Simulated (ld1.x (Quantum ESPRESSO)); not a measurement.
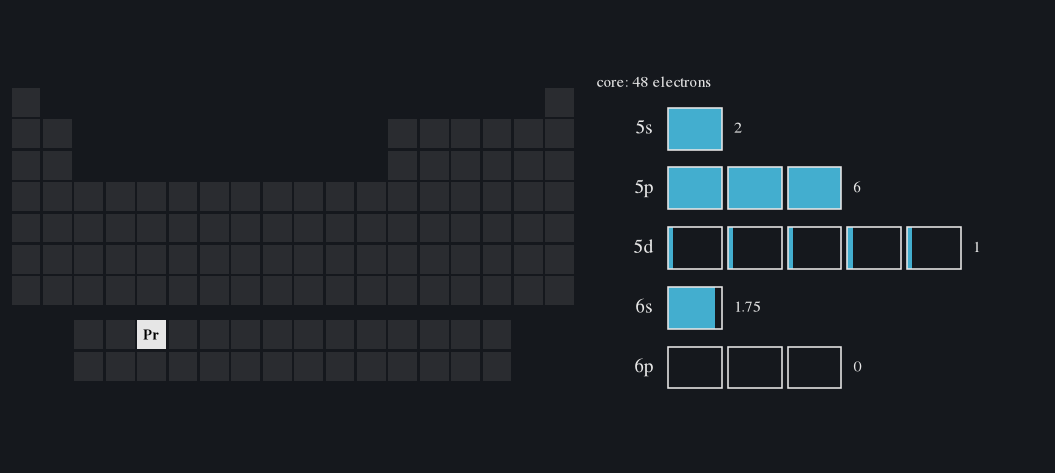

Fig. 1: Left, the place of praseodymium in the periodic table; right, the valence shells of the reference configuration: a box for each of the 2l + 1 orbitals, shaded by the share of the shell that is filled, with the electron count at the right.

# Pr: pseudopotential generation

System: praseodymium (Pr, Z = 59), core [Kr] 4d10 4f2, reference valence 5s2 5p6 5d1 6s1.75 6p0 (an ion of charge +0.25), valence charge 11.
Method: PAW potential, PBE, scalar-relativistic, made with ld1.x (Quantum ESPRESSO) 7.5.

### The input
```
 &input
   title='Pr', zed=59., rel=1, dft='PBE', iswitch=3,
   config='[Xe] 4f2 5d1 6s1.75 6p0',
   nld=3, rlderiv=3.35, eminld=-5.0, emaxld=5.0, deld=0.02
 /
 &inputp
   pseudotype=3, lpaw=.true., tm=.true., lloc=-1, rcloc=2.64,
   nlcc=.true., new_core_ps=.true., rcore=1.40,
   which_augfun='BESSEL', rmatch_augfun=2.06,
   file_pseudopw='Pr.UPF', file_wfcaegen='ae.wfc', file_wfcncgen='nc.wfc', file_beta='beta', file_chi='chi', file_wfcusgen='us.wfc'
 /
6
5S  1  0   2.00   0.00  2.06  2.84  0.0
6S  2  0   1.75   0.00  2.06  2.84  0.0
5P  2  1   6.00   0.00  2.58  2.84  0.0
6P  3  1   0.00   0.00  2.58  2.84  0.0
5D  3  2   1.00   0.00  2.52  3.10  0.0
5D  3  2   0.00   0.75  2.52  3.10  0.0
 &test
   configts(1)='5s2 5p6 5d1 6s1.75 6p0'
 /
```

### Input of the test run
```
 &input
   title='Pr', zed=59., rel=1, dft='PBE', iswitch=2,
   config='[Xe] 4f2 5d1 6s1.75 6p0'
 /
 &test
   file_pseudo='Pr.UPF', nconf=8,
   configts(1)='5s2 5p6 5d1 6s1.75 6p0',
   configts(2)='5s2 5p6 5d1 6s2 6p0',
   configts(3)='5s2 5p6 5d1 6s1 6p0',
   configts(4)='5s2 5p6 5d1 6s0 6p0',
   configts(5)='5s2 5p6 5d2 6s0 6p0',
   configts(6)='5s2 5p6 5d0 6s2 6p0',
   configts(7)='5s2 5p6 5d1.5 6s1.5 6p0',
   configts(8)='5s2 5p6 5d2 6s1 6p0'
 /
```

Run as:
```bash
ld1.x < Pr.in > Pr.out
```

### Log
```
     Program LD1 v.7.5
     --------------------------- All-electron run ----------------------------

     Pr
     scalar relativistic calculation

     atomic number is 59.00
     dft =PBE   lsd =0 sic =0 latt =0  beta=0.20 tr2=1.0E-14
     Exchange-correlation= PBE
                           (   1   4   3   4   0   0   0)
     mesh =1255 r(mesh) =  99.23220 a.u. xmin = -7.00 dx = 0.01250
     1 Ry =  13.60569312 eV, c = 137.03599908

     n l     nl                  e(Ry)          e(Ha)          e(eV)
     1 0     1S 1( 2.00)     -3074.0711     -1537.0355    -41824.8675
     2 0     2S 1( 2.00)      -495.0296      -247.5148     -6735.2209
     2 1     2P 1( 6.00)      -442.9705      -221.4853     -6026.9212
     3 0     3S 1( 2.00)      -107.3184       -53.6592     -1460.1411
     3 1     3P 1( 6.00)       -90.8332       -45.4166     -1235.8480
     4 0     4S 1( 2.00)       -21.8108       -10.9054      -296.7506
     4 1     4P 1( 6.00)       -16.4139        -8.2069      -223.3219
     3 2     3D 1(10.00)       -67.6954       -33.8477      -921.0431
     5 0     5S 1( 2.00)        -3.2015        -1.6008       -43.5587
     5 1     5P 1( 6.00)        -1.8641        -0.9321       -25.3628
     4 2     4D 1(10.00)        -8.6925        -4.3462      -118.2670
     4 3     4F 1( 2.00)        -0.5590        -0.2795        -7.6053
     5 2     5D 1( 1.00)        -0.3167        -0.1583        -4.3088
     6 0     6S 1( 1.75)        -0.3643        -0.1822        -4.9570
     6 1     6P 1( 0.00)        -0.1708        -0.0854        -2.3244

     final scf error:  1.9E-15 reached in  26 iterations

     Etot =  -18474.504300 Ry,   -9237.252150 Ha, -251358.436104 eV

     Ekin =   19622.670553 Ry,    9811.335276 Ha,  266980.033795 eV
     Encl =  -44791.504653 Ry,  -22395.752327 Ha, -609419.466827 eV
     Eh   =    7125.135081 Ry,    3562.567541 Ha,   96942.401373 eV
     Exc  =    -430.805281 Ry,    -215.402640 Ha,   -5861.404445 eV

     normalization and overlap integrals

     s(1S/1S) =  1.000000  <r> =   0.0241  <r2> =    0.0008  r(max) =   0.0153
     s(2S/2S) =  1.000000  <r> =   0.1031  <r2> =    0.0125  r(max) =   0.0872
     s(2P/2P) =  1.000000  <r> =   0.0906  <r2> =    0.0100  r(max) =   0.0705
     s(3S/3S) =  1.000000  <r> =   0.2724  <r2> =    0.0847  r(max) =   0.2491
     s(3P/3P) =  1.000000  <r> =   0.2705  <r2> =    0.0848  r(max) =   0.2429
     s(4S/4S) =  1.000000  <r> =   0.6214  <r2> =    0.4355  r(max) =   0.5755
     s(4P/4P) =  1.000000  <r> =   0.6577  <r2> =    0.4916  r(max) =   0.6050
     s(3D/3D) =  1.000000  <r> =   0.2475  <r2> =    0.0722  r(max) =   0.2014
     s(5S/5S) =  1.000000  <r> =   1.4815  <r2> =    2.4656  r(max) =   1.3297
     s(5P/5P) =  1.000000  <r> =   1.7194  <r2> =    3.3516  r(max) =   1.5068
     s(4D/4D) =  1.000000  <r> =   0.7229  <r2> =    0.6059  r(max) =   0.6360
     s(4F/4F) =  1.000000  <r> =   1.0463  <r2> =    1.4487  r(max) =   0.6770
     s(5D/5D) =  1.000000  <r> =   2.8483  <r2> =    9.7678  r(max) =   2.1116
     s(6S/6S) =  1.000000  <r> =   4.1794  <r2> =   19.7223  r(max) =   3.6145
     s(6P/6P) =  1.000000  <r> =   5.5407  <r2> =   34.9177  r(max) =   4.6412

     ------------------------ End of All-electron run ------------------------

     --------------------- Generating PAW atomic setup --------------------

      Generating local potential from pseudized AE potential:
      Matching radius rcloc =   2.6400

      Local pseudo, rcloc= 2.644 Estimated cut-off energy=     3.54 Ry

      Computing core charge for nlcc:

       r > 1.42 : true rho core
      Core charge pseudized with two Bessel functions
      Integrated core pseudo-charge :   9.61
      Wfc-us  5S rcutus= 2.850  Estimated cut-off energy=     7.13 Ry
      Wfc-us  6S rcutus= 2.850  Estimated cut-off energy=    14.54 Ry
      Wfc-us  5P rcutus= 2.850  Estimated cut-off energy=    10.64 Ry
      Wfc-us  6P rcutus= 2.850  Estimated cut-off energy=    19.82 Ry
      Wfc-us  5D rcutus= 3.072  Estimated cut-off energy=    12.18 Ry
      Wfc-us  5D rcutus= 3.072  Estimated cut-off energy=    20.66 Ry

     Required augmentation: BESSEL   radius:    2.060000
     Suggested rho cutoff for augmentation:  22.83 Ry

     Estimated PAW energy = -485.003606 Ryd

     The PAW screened D coefficients
     0.73173     2.22463     0.00000     0.00000     0.00000     0.00000
     2.22463     1.72195     0.00000     0.00000     0.00000     0.00000
     0.00000     0.00000    -0.43067     0.43524     0.00000     0.00000
     0.00000     0.00000     0.43524     0.15157     0.00000     0.00000
     0.00000     0.00000     0.00000     0.00000    -0.07331     0.02213
     0.00000     0.00000     0.00000     0.00000     0.02213    -0.08805

     The PAW descreened D coefficients (US)
     1.10725    -0.13713     0.00000     0.00000     0.00000     0.00000
    -0.13713    -0.80664     0.00000     0.00000     0.00000     0.00000
     0.00000     0.00000     1.00223    -0.58350     0.00000     0.00000
     0.00000     0.00000    -0.58350    -0.93638     0.00000     0.00000
     0.00000     0.00000     0.00000     0.00000     0.55719     0.07443
     0.00000     0.00000     0.00000     0.00000     0.07443    -0.54548

     ------------------- End of pseudopotential generation -------------------

     --------------------------- All-electron run ----------------------------

     Pr
     scalar relativistic calculation

     atomic number is 59.00
     dft = SLA  PW   PBX  PBC   lsd =0 sic =0 latt =0  beta=0.20 tr2=1.0E-14
     Exchange-correlation=  SLA  PW   PBX  PBC
                           (   1   4   3   4   0   0   0)
     mesh =1255 r(mesh) =  99.23220 a.u. xmin = -7.00 dx = 0.01250
     1 Ry =  13.60569312 eV, c = 137.03599908

     n l     nl                  e(Ry)          e(Ha)          e(eV)
     1 0     1S 1( 2.00)     -3074.0711     -1537.0355    -41824.8675
     2 0     2S 1( 2.00)      -495.0296      -247.5148     -6735.2209
     2 1     2P 1( 6.00)      -442.9705      -221.4853     -6026.9212
     3 0     3S 1( 2.00)      -107.3184       -53.6592     -1460.1411
     3 1     3P 1( 6.00)       -90.8332       -45.4166     -1235.8480
     4 0     4S 1( 2.00)       -21.8108       -10.9054      -296.7506
     4 1     4P 1( 6.00)       -16.4139        -8.2069      -223.3219
     3 2     3D 1(10.00)       -67.6954       -33.8477      -921.0431
     5 0     5S 1( 2.00)        -3.2015        -1.6008       -43.5587
     5 1     5P 1( 6.00)        -1.8641        -0.9321       -25.3628
     4 2     4D 1(10.00)        -8.6925        -4.3462      -118.2670
     4 3     4F 1( 2.00)        -0.5590        -0.2795        -7.6053
     5 2     5D 1( 1.00)        -0.3167        -0.1583        -4.3088
     6 0     6S 1( 1.75)        -0.3643        -0.1822        -4.9570
     6 1     6P 1( 0.00)        -0.1708        -0.0854        -2.3244

     final scf error:  1.9E-15 reached in  26 iterations

     Etot =  -18474.504300 Ry,   -9237.252150 Ha, -251358.436104 eV

     Ekin =   19622.670553 Ry,    9811.335276 Ha,  266980.033795 eV
     Encl =  -44791.504653 Ry,  -22395.752327 Ha, -609419.466827 eV
     Eh   =    7125.135081 Ry,    3562.567541 Ha,   96942.401373 eV
     Exc  =    -430.805281 Ry,    -215.402640 Ha,   -5861.404445 eV

     normalization and overlap integrals

     s(1S/1S) =  1.000000  <r> =   0.0241  <r2> =    0.0008  r(max) =   0.0153
     s(2S/2S) =  1.000000  <r> =   0.1031  <r2> =    0.0125  r(max) =   0.0872
     s(2P/2P) =  1.000000  <r> =   0.0906  <r2> =    0.0100  r(max) =   0.0705
     s(3S/3S) =  1.000000  <r> =   0.2724  <r2> =    0.0847  r(max) =   0.2491
     s(3P/3P) =  1.000000  <r> =   0.2705  <r2> =    0.0848  r(max) =   0.2429
     s(4S/4S) =  1.000000  <r> =   0.6214  <r2> =    0.4355  r(max) =   0.5755
     s(4P/4P) =  1.000000  <r> =   0.6577  <r2> =    0.4916  r(max) =   0.6050
     s(3D/3D) =  1.000000  <r> =   0.2475  <r2> =    0.0722  r(max) =   0.2014
     s(5S/5S) =  1.000000  <r> =   1.4815  <r2> =    2.4656  r(max) =   1.3297
     s(5P/5P) =  1.000000  <r> =   1.7194  <r2> =    3.3516  r(max) =   1.5068
     s(4D/4D) =  1.000000  <r> =   0.7229  <r2> =    0.6059  r(max) =   0.6360
     s(4F/4F) =  1.000000  <r> =   1.0463  <r2> =    1.4487  r(max) =   0.6770
     s(5D/5D) =  1.000000  <r> =   2.8483  <r2> =    9.7678  r(max) =   2.1116
     s(6S/6S) =  1.000000  <r> =   4.1794  <r2> =   19.7223  r(max) =   3.6145
     s(6P/6P) =  1.000000  <r> =   5.5407  <r2> =   34.9177  r(max) =   4.6412

     ------------------------ End of All-electron run ------------------------

     Computing logarithmic derivative in   3.33253
     Computing logarithmic derivative in   3.33253
     Computing the partial wave expansion
     R is outside the sphere for l=    0 j= 0.00
     R is outside the sphere for l=    0 j= 0.00
     R is outside the sphere for l=    1 j= 0.00
     R is outside the sphere for l=    1 j= 0.00
     R is outside the sphere for l=    2 j= 0.00
     R is outside the sphere for l=    2 j= 0.00

     ---------------------- Testing the pseudopotential ----------------------

     Pr
     scalar relativistic calculation

     atomic number is 59.00   valence charge is 11.00
     dft = SLA  PW   PBX  PBC   lsd =0 sic =0 latt =0  beta=0.20 tr2=1.0E-14
     mesh =1255 r(mesh) =  99.23220 xmin = -7.00 dx = 0.01250

     n l     nl             e AE (Ry)        e PS (Ry)    De AE-PS (Ry)
     1 0     5S   1( 2.00)       -3.20151       -3.20146       -0.00004
     2 1     5P   1( 6.00)       -1.86413       -1.86410       -0.00004
     3 2     5D   1( 1.00)       -0.31669       -0.31667       -0.00002
     2 0     6S   1( 1.75)       -0.36433       -0.36433       -0.00000
     3 1     6P   1( 0.00)       -0.17084       -0.17084       -0.00000

     eps = 5.2E-15  iter = 10

     Etot =  -18474.504300 Ry,   -9237.252150 Ha, -251358.436104 eV
     Etotps =  -485.003605 Ry,    -242.501803 Ha,   -6598.810213 eV

     Ekin =     117.956665 Ry,      58.978333 Ha,    1604.882187 eV
     Encl =    -222.523630 Ry,    -111.261815 Ha,   -3027.588222 eV
     Ehrt =      50.368868 Ry,      25.184434 Ha,     685.303367 eV
     Ecxc =    -430.805509 Ry,    -215.402754 Ha,   -5861.407546 eV
     (Ecc =     -17.043556 Ry,      -8.521778 Ha,    -231.889395 eV)

     ---------------------- End of pseudopotential test ----------------------
```

### Output of the test run (extracts)
```
     ---------------------- Testing the pseudopotential ----------------------

     Pr
     scalar relativistic calculation

     atomic number is 59.00   valence charge is 11.00
     dft =SLA  PW   PBX  PBC   lsd =0 sic =0 latt =0  beta=0.20 tr2=1.0E-14
     mesh =1255 r(mesh) =  99.23220 xmin = -7.00 dx = 0.01250

     n l     nl             e AE (Ry)        e PS (Ry)    De AE-PS (Ry)
     1 0     5S   1( 2.00)       -3.20151       -3.20146       -0.00004
     2 1     5P   1( 6.00)       -1.86413       -1.86410       -0.00004
     3 2     5D   1( 1.00)       -0.31669       -0.31667       -0.00002
     2 0     6S   1( 1.75)       -0.36433       -0.36433       -0.00000
     3 1     6P   1( 0.00)       -0.17084       -0.17084       -0.00000

     eps = 5.2E-15  iter = 10

     Etot =  -18474.504300 Ry,   -9237.252150 Ha, -251358.436104 eV
     Etotps =  -485.003605 Ry,    -242.501803 Ha,   -6598.810213 eV

     Ekin =     117.956668 Ry,      58.978334 Ha,    1604.882223 eV
     Encl =    -222.523633 Ry,    -111.261816 Ha,   -3027.588257 eV
     Ehrt =      50.368869 Ry,      25.184434 Ha,     685.303368 eV
     Ecxc =    -430.805509 Ry,    -215.402754 Ha,   -5861.407547 eV
     (Ecc =     -17.043556 Ry,      -8.521778 Ha,    -231.889395 eV)

     ---------------------- End of pseudopotential test ----------------------

     ---------------------- Testing the pseudopotential ----------------------

     Pr
     scalar relativistic calculation

     atomic number is 59.00   valence charge is 11.00
     dft =SLA  PW   PBX  PBC   lsd =0 sic =0 latt =0  beta=0.20 tr2=1.0E-14
     mesh =1255 r(mesh) =  99.23220 xmin = -7.00 dx = 0.01250

     n l     nl             e AE (Ry)        e PS (Ry)    De AE-PS (Ry)
     1 0     5S   1( 2.00)       -3.09928       -3.09508       -0.00420
     2 1     5P   1( 6.00)       -1.76194       -1.75830       -0.00364
     3 2     5D   1( 1.00)       -0.22049       -0.21899       -0.00151
     2 0     6S   1( 2.00)       -0.27981       -0.28003        0.00022
     3 1     6P   1( 0.00)       -0.09884       -0.09837       -0.00047

     eps = 9.3E-15  iter = 23

     Etot =  -18474.584738 Ry,   -9237.292369 Ha, -251359.530520 eV
     Etotps =  -485.084090 Ry,    -242.542045 Ha,   -6599.905272 eV
     dEtot_ae =      -0.080438 Ry
     dEtot_ps =      -0.080485 Ry,   Delta E=       0.000047 Ry

     Ekin =     118.865626 Ry,      59.432813 Ha,    1617.249230 eV
     Encl =    -224.535981 Ry,    -112.267991 Ha,   -3054.967655 eV
     Ehrt =      51.492814 Ry,      25.746407 Ha,     700.595426 eV
     Ecxc =    -430.906549 Ry,    -215.453275 Ha,   -5862.782273 eV
     (Ecc =     -17.043556 Ry,      -8.521778 Ha,    -231.889395 eV)

     ---------------------- End of pseudopotential test ----------------------

     ---------------------- Testing the pseudopotential ----------------------

     Pr
     scalar relativistic calculation

     atomic number is 59.00   valence charge is 11.00
     dft =SLA  PW   PBX  PBC   lsd =0 sic =0 latt =0  beta=0.20 tr2=1.0E-14
     mesh =1255 r(mesh) =  99.23220 xmin = -7.00 dx = 0.01250

     n l     nl             e AE (Ry)        e PS (Ry)    De AE-PS (Ry)
     1 0     5S   1( 2.00)       -3.53923       -3.55734        0.01811  !
     2 1     5P   1( 6.00)       -2.20092       -2.21599        0.01506  !
     3 2     5D   1( 1.00)       -0.63059       -0.63661        0.00602  !
     2 0     6S   1( 1.00)       -0.63409       -0.63223       -0.00186
     3 1     6P   1( 0.00)       -0.40494       -0.40767        0.00274

     eps = 7.7E-15  iter = 24

     Etot =  -18474.131358 Ry,   -9237.065679 Ha, -251353.361970 eV
     Etotps =  -484.631140 Ry,    -242.315570 Ha,   -6593.742567 eV
     dEtot_ae =       0.372942 Ry
     dEtot_ps =       0.372465 Ry,   Delta E=       0.000477 Ry

     Ekin =     113.983653 Ry,      56.991826 Ha,    1550.826597 eV
     Encl =    -214.964983 Ry,    -107.482492 Ha,   -2924.747592 eV
     Ehrt =      46.793513 Ry,      23.396757 Ha,     636.658182 eV
     Ecxc =    -430.443323 Ry,    -215.221661 Ha,   -5856.479754 eV
     (Ecc =     -17.043556 Ry,      -8.521778 Ha,    -231.889395 eV)

     ---------------------- End of pseudopotential test ----------------------
```

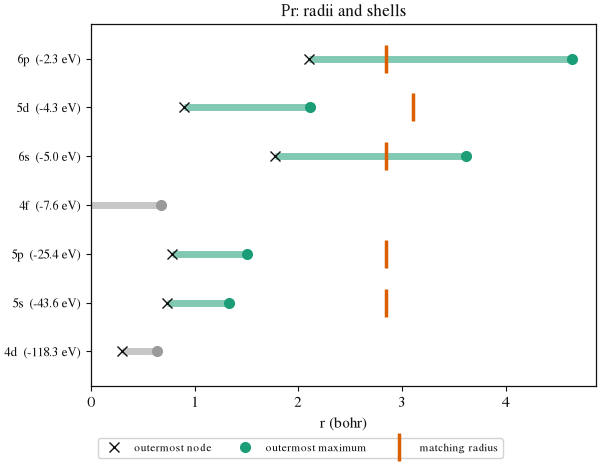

Fig. 2: Outer shells of the all-electron reference atom: each bar runs from the outermost node (or the nucleus) to the outermost maximum of u(r); the tick is the radius chosen for the pseudo-wave. Shells without a tick have no pseudo-wave of their own. Levels, nodes and maxima are from ld1.x, scalar-relativistic.

- Radii against the shells: 5s: 2.84 bohr, outside the maximum; 5p: 2.84 bohr, outside the maximum; 6s: 2.84 bohr, between node and maximum; 5d: 3.10 bohr, outside the maximum; 6p: 2.84 bohr, between node and maximum. The p and d channels couldn't be tested for ghost states or cutoffs, since the overlap operator isn't positive definite there.

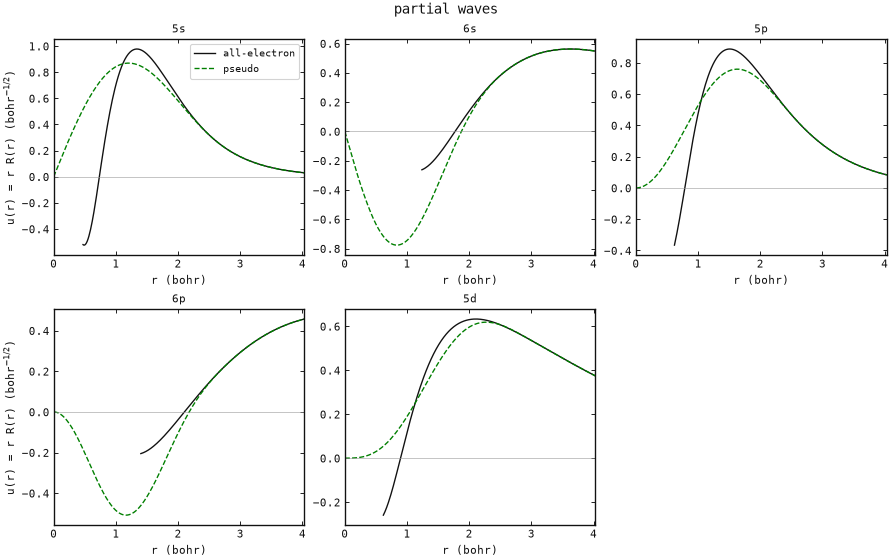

Fig. 3: Partial waves u(r) = r R(r), all-electron (solid) and pseudo (dashed). The innermost oscillations of some all-electron curves aren't drawn. Reference configuration 5s2 5p6 5d1 6s1.75 6p0.

- Matching radii: 5s at 2.84 bohr; 6s at 2.84 bohr; 5p at 2.84 bohr; 6p at 2.84 bohr; 5d at 3.10 bohr. The curves merge smoothly, so the plot gives these only roughly.
- Nodes of the pseudo-waves: 5s has no node; 6s has a node at about 1.9 bohr; 5p has no node; 6p has a node at about 2.2 bohr; 5d has no node. A node in 6s and 6p is allowed, since a lower shell of the same l is also in the valence. The potential isn't sound: its overlap operator has a negative eigenvalue, -40.

### Summary

- outcome: generated, but the overlap operator is not positive, so unusable
- configuration tests: test run stopped at test 3 of 7 (negative rho)
- lowest eigenvalue of the overlap operator S in a Bessel basis (separate test): -40 (d channel); it is negative, so in a basis up to 400 Ry S is not positive definite
- largest excitation error among the tests solved: +6.5 meV (all-electron minus pseudo) for 5s2 5p6 5d1 6s1 6p0
- range over which the phases arctan(r u′/u) at the test radius agree within 0.05 rad (a looser test near the poles than one of phase shifts): s: up to about 3.5 Ry; d: between about -0.5 and 1.0 Ry; p: not judged
- hardware: 1 CPU thread, shared host
- wall time: 1.5 s

### Remarks

The p and d channels couldn't be tested for ghost states or cutoffs, since the overlap operator isn't positive definite there. The open f shell is frozen into the core, so the potential fits one valence alone and carries no f magnetism.
